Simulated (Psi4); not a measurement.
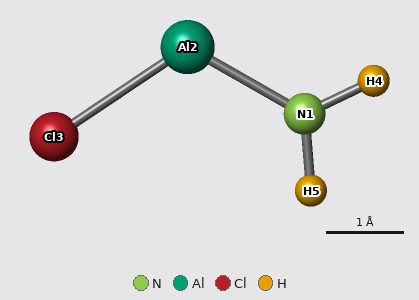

Fig. 1: The structure (ball-and-stick view, seen on its broad side; atoms are numbered from 1 in the order of the input). Sticks mark near contacts. Bond lengths as drawn: Al–Cl 2.12 Å, Al–N 1.76 Å and H–N 1.01 Å.

**Run report: AlNH$_{2}$Cl (charge −1), single-point calculation**

System: AlNH$_{2}$Cl, charge −1.
Method: CCSD(T)/aug-cc-pVDZ, RHF (Psi4 1.11).

The geometry is that of the parent species in another charge or spin state. The geometry comes from this level: PBE0-D4/def2-TZVP.

The program's output:
```
Psi4 1.11 release

   => Loading Basis Set <=

    Name: AUG-CC-PVDZ
    Role: ORBITAL
    Keyword: BASIS

         ---------------------------------------------------------
                                   SCF
                              RHF Reference
                        1 Threads,   2098 MiB Core
         ---------------------------------------------------------

  ==> Geometry <==

    Molecular point group: c1
    Full point group: C1

    Geometry (in Bohr), charge = -1, multiplicity = 1:

       Center              X                  Y                   Z               Mass
    ------------   -----------------  -----------------  -----------------  -----------------
         N           -1.038215530000     0.872486550000    -0.438416460000    14.003074004430
         AL           0.760803740000    -0.551044140000     1.982511680000    26.981538530000
         CL           3.603707720000    -3.117481190000     0.832991280000    34.968852682000
         H           -2.444549710000     2.122729360000    -0.157792130000     1.007825032230
         H           -0.787259900000     0.534225580000    -2.297717990000     1.007825032230

  Running in c1 symmetry.

  Rotational constants: A =      0.69567  B =      0.06638  C =      0.06060 [cm^-1]
  Rotational constants: A =  20855.58597  B =   1990.15011  C =   1816.78978 [MHz]
  Nuclear repulsion =  119.524169408045751

  Charge       = -1
  Multiplicity = 1
  Electrons    = 40
  Nalpha       = 20
  Nbeta        = 20

  ==> Algorithm <==

  SCF Algorithm Type is PK.
  DIIS enabled.
  MOM disabled.
  Fractional occupation disabled.
  Guess Type is SAD.
  Energy threshold   = 1.00e-09
  Density threshold  = 1.00e-08
  Integral threshold = 1.00e-12

  ==> Primary Basis <==

  Basis Set: AUG-CC-PVDZ
    Blend: AUG-CC-PVDZ
    Number of shells: 41
    Number of basis functions: 95
    Number of Cartesian functions: 101
    Spherical Harmonics?: true
    Max angular momentum: 2

  ==> Integral Setup <==

  Using in-core PK algorithm.
   Calculation information:
      Number of atoms:                   5
      Number of AO shells:              41
      Number of primitives:            145
      Number of atomic orbitals:       101
      Number of basis functions:        95

      Integral cutoff                 1.00e-12
      Number of threads:                 1

  Performing in-core PK
  Using 20798160 doubles for integral storage.
  We computed 368167 shell quartets total.
  Whereas there are 371091 unique shell quartets.

  ==> DiskJK: Disk-Based J/K Matrices <==

    J tasked:                  Yes
    K tasked:                  Yes
    wK tasked:                  No
    Memory [MiB]:             1573
    Schwarz Cutoff:          1E-12

  Minimum eigenvalue in the overlap matrix is 4.1679796785E-04.
  Reciprocal condition number of the overlap matrix is 5.3773574412E-05.
    Using symmetric orthogonalization.

  ==> Pre-Iterations <==

  SCF Guess: Superposition of Atomic Densities via on-the-fly atomic UHF (no occupation information).

   -------------------------
    Irrep   Nso     Nmo
   -------------------------
     A         95      95
   -------------------------
    Total      95      95
   -------------------------

  ==> Iterations <==

                        Total Energy        Delta E     RMS |[F,P]|

   @RHF iter SAD:  -756.30576488965869   -7.56306e+02   0.00000e+00
   @RHF iter   1:  -756.93604784886350   -6.30283e-01   6.48665e-03 ADIIS/DIIS
   @RHF iter   2:  -757.05528351387306   -1.19236e-01   4.37225e-03 ADIIS/DIIS
   @RHF iter   3:  -757.13501921938257   -7.97357e-02   4.06573e-04 ADIIS/DIIS
   @RHF iter   4:  -757.13648835571496   -1.46914e-03   1.19244e-04 ADIIS/DIIS
   @RHF iter   5:  -757.13668947968335   -2.01124e-04   3.25771e-05 DIIS
   @RHF iter   6:  -757.13671716331794   -2.76836e-05   9.41699e-06 DIIS
   @RHF iter   7:  -757.13672020506658   -3.04175e-06   2.63861e-06 DIIS
   @RHF iter   8:  -757.13672047773480   -2.72668e-07   6.04452e-07 DIIS
   @RHF iter   9:  -757.13672049494448   -1.72097e-08   1.50241e-07 DIIS
   @RHF iter  10:  -757.13672049608510   -1.14062e-09   5.61106e-08 DIIS
   @RHF iter  11:  -757.13672049625006   -1.64960e-10   1.77486e-08 DIIS
   @RHF iter  12:  -757.13672049626564   -1.55751e-11   4.56458e-09 DIIS
  Energy and wave function converged.

  ==> Post-Iterations <==

    Orbital Energies [Eh]
    ---------------------

    Doubly Occupied:

       1A   -104.629954     2A    -58.289030     3A    -15.367050
       4A    -10.359846     5A     -7.826497     6A     -7.824734
       7A     -7.824579     8A     -4.700841     9A     -3.014288
      10A     -3.012583    11A     -3.012212    12A     -0.949044
      13A     -0.894789    14A     -0.479889    15A     -0.424015
      16A     -0.342939    17A     -0.290752    18A     -0.287466
      19A     -0.232915    20A     -0.042227

    Virtual:

      21A      0.130128    22A      0.138726    23A      0.140619
      24A      0.161556    25A      0.172504    26A      0.194206
      27A      0.251264    28A      0.267603    29A      0.287073
      30A      0.289704    31A      0.298590    32A      0.304548
      33A      0.312012    34A      0.326356    35A      0.343235
      36A      0.345188    37A      0.360082    38A      0.372548
      39A      0.411131    40A      0.417556    41A      0.444522
      42A      0.478390    43A      0.496551    44A      0.547649
      45A      0.566175    46A      0.593976    47A      0.595781
      48A      0.621740    49A      0.632835    50A      0.638678
      51A      0.658433    52A      0.667863    53A      0.685951
      54A      0.705055    55A      0.723386    56A      0.769851
      57A      0.779100    58A      0.795729    59A      0.810655
      60A      0.872948    61A      0.874758    62A      0.890755
      63A      0.951615    64A      1.024013    65A      1.079627
      66A      1.094502    67A      1.118516    68A      1.142664
      69A      1.160386    70A      1.161193    71A      1.274383
      72A      1.332471    73A      1.446344    74A      1.510140
      75A      1.610052    76A      1.612192    77A      1.617889
      78A      1.660687    79A      1.671243    80A      1.692669
      81A      1.783168    82A      2.111264    83A      2.186222
      84A      2.229401    85A      2.281679    86A      2.378152
      87A      2.428668    88A      2.600844    89A      2.629757
      90A      2.723165    91A      2.857442    92A      2.951382
      93A      3.008047    94A      3.475631    95A      3.697892

    Final Occupation by Irrep:
              A
    DOCC [    20 ]
    NA   [    20 ]
    NB   [    20 ]

  @RHF Final Energy:  -757.13672049626564

   => Energetics <=

    Nuclear Repulsion Energy =            119.5241694080457506
    One-Electron Energy =               -1293.7104842028923031
    Two-Electron Energy =                 417.0495942985809279
    Total Energy =                       -757.1367204962656388

Computation Completed

Properties will be evaluated at   0.000000,   0.000000,   0.000000 [a0]

Properties computed using the SCF density matrix

 Multipole Moments:

 ------------------------------------------------------------------------------------
     Multipole            Electronic (a.u.)      Nuclear  (a.u.)        Total (a.u.)
 ------------------------------------------------------------------------------------

 L = 1.  Multiply by 2.5417464519 to convert [e a0] to [Debye]
 Dipole X            :        -61.9385307           60.6541615           -1.2843692
 Dipole Y            :         52.3439910          -51.3963933            0.9475978
 Dipole Z            :        -37.3738394           34.4090783           -2.9647611
 Magnitude           :                                                    3.3670988

 ------------------------------------------------------------------------------------

	total time  =          9 seconds =       0.15 minutes
 MINTS: Wrapper to libmints.

   Calculation information:
      Number of threads:                 1
      Number of atoms:                   5
      Number of AO shells:              41
      Number of SO shells:              41
      Number of primitives:            145
      Number of atomic orbitals:       101
      Number of basis functions:        95

      Number of irreps:                  1
      Integral cutoff                 1.00e-12
      Number of functions per irrep: [  95 ]

 OEINTS: Overlap, kinetic, potential, dipole, and quadrupole integrals
         stored in file 35.

      Computing two-electron integrals...done
      Computed 10142891 non-zero two-electron integrals.
        Stored in file 33.

	Wfn Parameters:
	--------------------
	Wavefunction         = CCSD_T
	Number of irreps     = 1
	Number of MOs        = 95
	Number of active MOs = 84
	AO-Basis             = NONE
	Semicanonical        = false
	Reference            = RHF
	Print Level          = 1

	IRREP	# MOs	# FZDC	# DOCC	# SOCC	# VIRT	# FZVR
	-----	-----	------	------	------	------	------
	 A	   95	    11	    9	    0	    75	    0
	Transforming integrals...
	IWL integrals will be deleted.
	(OO|OO)...
	Presorting SO-basis two-electron integrals.
	Sorting File: SO Ints (nn|nn) nbuckets = 1
	Constructing frozen core operators
	Starting first half-transformation.
	Sorting half-transformed integrals.
	First half integral transformation complete.
	Starting second half-transformation.
	Two-electron integral transformation complete.
	(OO|OV)...
	Starting second half-transformation.
	Two-electron integral transformation complete.
	(OO|VV)...
	Starting second half-transformation.
	Two-electron integral transformation complete.
	(OV|OO)...
	Starting first half-transformation.
	Sorting half-transformed integrals.
	First half integral transformation complete.
	Starting second half-transformation.
	Two-electron integral transformation complete.
	(OV|OV)...
	Starting second half-transformation.
	Two-electron integral transformation complete.
	(OV|VV)...
	Starting second half-transformation.
	Two-electron integral transformation complete.
	(VV|OO)...
	Starting first half-transformation.
	Sorting half-transformed integrals.
	First half integral transformation complete.
	Starting second half-transformation.
	Two-electron integral transformation complete.
	(VV|OV)...
	Starting second half-transformation.
	Two-electron integral transformation complete.
	(VV|VV)...
	Starting second half-transformation.
	Two-electron integral transformation complete.
	Frozen core energy     =   -824.84669813255243

	Size of irrep 0 of <ab|cd> integrals:     31.641 (MW) /    253.125 (MB)
	Total:                                    31.641 (MW) /    253.125 (MB)

	Size of irrep 0 of <ia|bc> integrals:      3.797 (MW) /     30.375 (MB)
	Total:                                     3.797 (MW) /     30.375 (MB)

	Size of irrep 0 of tijab amplitudes:       0.456 (MW) /      3.645 (MB)
	Total:                                     0.456 (MW) /      3.645 (MB)

	Nuclear Rep. energy          =    119.52416940804575
	SCF energy                   =   -757.13672049626564
	One-electron energy          =    -95.74031386494427
	Two-electron energy          =     43.92612209318487
	Reference energy             =   -757.13672049626609

	total time  =          6 seconds =       0.10 minutes
            **************************
            *                        *
            *        CCENERGY        *
            *                        *
            **************************

    Nuclear Rep. energy (wfn)     =  119.524169408045751
    SCF energy          (wfn)     = -757.136720496265639
    Reference energy    (file100) = -757.136720496266094

    Input parameters:
    -----------------
    Wave function   =     CCSD_T
    Reference wfn   =     RHF
    Brueckner       =     No
    Memory (Mbytes) =     2200.0
    Maxiter         =     50
    R_Convergence   =     1.0e-07
    E_Convergence   =     1.0e-09
    Restart         =     Yes
    DIIS            =     Yes
    AO Basis        =     NONE
    ABCD            =     NEW
    Cache Level     =     2
    Cache Type      =     LOW
    Print Level     =     1
    Num. of threads =     1
    # Amps to Print =     10
    Print MP2 Amps? =     No
    Analyze T2 Amps =     No
    Print Pair Ener =     No
    Local CC        =     No
    SCS-MP2         =     False
    SCSN-MP2        =     False
    SCS-CCSD        =     False

MP2 correlation energy -0.4062021552393315
                Solving CC Amplitude Equations
                ------------------------------
  Iter             Energy              RMS        T1Diag      D1Diag    New D1Diag    D2Diag
  ----     ---------------------    ---------   ----------  ----------  ----------   --------
     0        -0.406202155239331    0.000e+00    0.000000    0.000000    0.000000    0.166907
     1        -0.422858647319307    7.461e-02    0.010298    0.025294    0.025294    0.203441
     2        -0.433076887692449    2.882e-02    0.011945    0.033029    0.033029    0.222788
     3        -0.435329211938218    1.391e-02    0.014612    0.041673    0.041673    0.232046
     4        -0.435140387981377    4.966e-03    0.015606    0.046227    0.046227    0.234343
     5        -0.435135731713064    2.589e-03    0.016201    0.049282    0.049282    0.235012
     6        -0.435153245977126    1.154e-03    0.016514    0.050940    0.050940    0.234998
     7        -0.435145063468096    4.872e-04    0.016621    0.051581    0.051581    0.234858
     8        -0.435148213463131    1.883e-04    0.016651    0.051762    0.051762    0.234809
     9        -0.435152061869224    7.593e-05    0.016658    0.051801    0.051801    0.234806
    10        -0.435149995024603    3.570e-05    0.016661    0.051819    0.051819    0.234802
    11        -0.435150029966592    1.574e-05    0.016661    0.051819    0.051819    0.234802
    12        -0.435149868157710    6.699e-06    0.016662    0.051822    0.051822    0.234802
    13        -0.435149863621914    2.899e-06    0.016661    0.051821    0.051821    0.234802
    14        -0.435149891995829    1.488e-06    0.016661    0.051821    0.051821    0.234802
    15        -0.435149906790917    6.180e-07    0.016661    0.051821    0.051821    0.234802
    16        -0.435149911148054    2.898e-07    0.016661    0.051821    0.051821    0.234802
    17        -0.435149910933433    1.352e-07    0.016661    0.051821    0.051821    0.234802
    18        -0.435149910734030    6.046e-08    0.016661    0.051821    0.051821    0.234802

    Iterations converged.

    Largest TIA Amplitudes:
              8  10        -0.0263454874
              8   2        -0.0214043910
              8   0         0.0208263962
              7  12        -0.0194318982
              7   7        -0.0167711355
              8   8        -0.0154122778
              8  18        -0.0141403619
              5   7        -0.0134123061
              8   3         0.0128506225
              7   1        -0.0112542730

    Largest TIjAb Amplitudes:
      8   8   7   7        -0.1194623242
      8   8  11  11        -0.0401718949
      8   8   5   5        -0.0337403547
      8   8   1   7        -0.0323603856
      8   8   7   1        -0.0323603856
      8   8   7  32        -0.0287238940
      8   8  32   7        -0.0287238940
      8   8   3   5         0.0264624703
      8   8   5   3         0.0264624703
      8   8   3   3        -0.0247116879

    SCF energy       (wfn)                    = -757.136720496265639
    Reference energy (file100)                = -757.136720496266094

    Opposite-spin MP2 correlation energy      =   -0.302122545731645
    Same-spin MP2 correlation energy          =   -0.104079609507687
    Singles MP2 correlation energy            =   -0.000000000000000
    MP2 correlation energy                    =   -0.406202155239331
      * MP2 total energy                      = -757.542922651505478

    Opposite-spin CCSD correlation energy     =   -0.339354737663130
    Same-spin CCSD correlation energy         =   -0.095795173070899
    Singles CCSD correlation energy           =    0.000000000000000
    CCSD correlation energy                   =   -0.435149910734030
      * CCSD total energy                     = -757.571870407000119

            **************************
            *                        *
            *        CCTRIPLES       *
            *                        *
            **************************

    Wave function   =    CCSD_T
    Reference wfn   =      RHF

    Nuclear Rep. energy (wfn)                =  119.524169408045751
    SCF energy          (wfn)                = -757.136720496265639
    Reference energy    (file100)            = -757.136720496266094
    CCSD energy         (file100)            =   -0.435149910734030
    Total CCSD energy   (file100)            = -757.571870407000119

    Number of ijk index combinations:              165
    Approx. words needed per explicit thread:         1687500
    Number of threads for explicit ijk threading:    1

    MKL num_threads set to 1 for explicit threading.

    (T) energy                                =   -0.014603811896496
      * CCSD(T) total energy                  = -757.586474218896569

    Psi4 run time: 0:00:42.07
```

File result.json:
```
{
 "driver": "energy",
 "model": {
  "method": "ccsd(t)",
  "basis": "aug-cc-pVDZ"
 },
 "success": true,
 "return_result": -757.5864742188966,
 "properties": {
  "calcinfo_nbasis": 95,
  "calcinfo_nmo": 95,
  "calcinfo_nalpha": 20,
  "calcinfo_nbeta": 20,
  "calcinfo_natom": 5,
  "nuclear_repulsion_energy": 119.52416940804575,
  "return_energy": -757.5864742188966,
  "scf_one_electron_energy": -1293.7104842028923,
  "scf_two_electron_energy": 417.0495942985809,
  "scf_dipole_moment": [-1.2843691609470937, 0.947597768384469, -2.9647611102442397],
  "scf_total_energy": -757.1367204962656,
  "scf_iterations": 12,
  "mp2_same_spin_correlation_energy": -0.10407960950768674,
  "mp2_opposite_spin_correlation_energy": -0.3021225457316447,
  "mp2_singles_energy": -3.0304068214319374e-26,
  "mp2_doubles_energy": -0.40620215523933145,
  "mp2_correlation_energy": -0.40620215523933145,
  "mp2_total_energy": -757.5429226515055,
  "ccsd_same_spin_correlation_energy": -0.09579517307089935,
  "ccsd_opposite_spin_correlation_energy": -0.33935473766312996,
  "ccsd_singles_energy": 0.0,
  "ccsd_doubles_energy": -0.4351499107340293,
  "ccsd_correlation_energy": -0.43514991073402975,
  "ccsd_total_energy": -757.5718704070001,
  "ccsd_iterations": 18,
  "ccsd_prt_pr_correlation_energy": -0.44975372263052593,
  "ccsd_prt_pr_total_energy": -757.5864742188966
 }
}
```

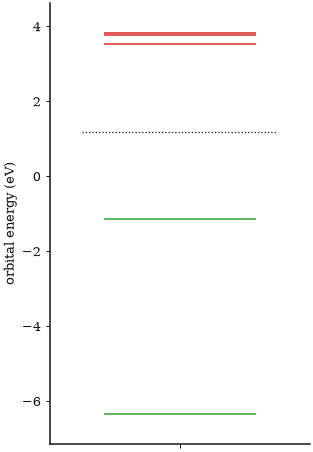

Fig. 2: Orbital energies near the frontier (SCF reference); the dotted line parts filled from empty levels, and levels within 0.02 eV of each other stand side by side. Highest filled −1.15 eV, lowest empty 3.54 eV, 4.69 eV apart.

This output came from the following input.

Input (input.json):
```
{
 "schema_name": "qcschema_input",
 "schema_version": 1,
 "molecule": {
  "schema_name": "qcschema_molecule",
  "schema_version": 2,
  "symbols": ["N", "Al", "Cl", "H", "H"],
  "geometry": [-1.03821553, 0.87248655, -0.43841646, 0.76080374, -0.55104414, 1.98251168, 3.60370772, -3.11748119, 0.83299128, -2.44454971, 2.12272936, -0.15779213, -0.7872599, 0.53422558, -2.29771799],
  "molecular_charge": -1,
  "molecular_multiplicity": 1,
  "fix_symmetry": "c1",
  "fix_com": true,
  "fix_orientation": true
 },
 "driver": "energy",
 "model": {
  "method": "ccsd(t)",
  "basis": "aug-cc-pVDZ"
 },
 "keywords": {
  "puream": true,
  "e_convergence": 1e-09,
  "d_convergence": 1e-08,
  "scf_type": "pk",
  "num_frozen_docc": 11
 }
}
```

Launched with:
```bash
psi4 --qcschema input.json -n 1 --memory 2200MB
```

Results in brief:

- outcome: converged
- total energy: −757.586474 hartree
- SCF energy: −757.136720 hartree
- MP2 energy: −757.542923 hartree
- CCSD energy: −757.571870 hartree
- correlation energy: −0.449754 hartree
- (T) correction: −0.014604 hartree
- basis functions: 95
- T1 diagnostic: 0.017
- HOMO of the SCF reference: −1.15 eV
- LUMO of the SCF reference: 3.54 eV
- hardware: 1 thread of Intel Xeon @ 2.50GHz (Skylake/Cascade Lake), 32 GiB of memory available, shared host
- wall time: 44 s
- peak memory: 0.77 GiB
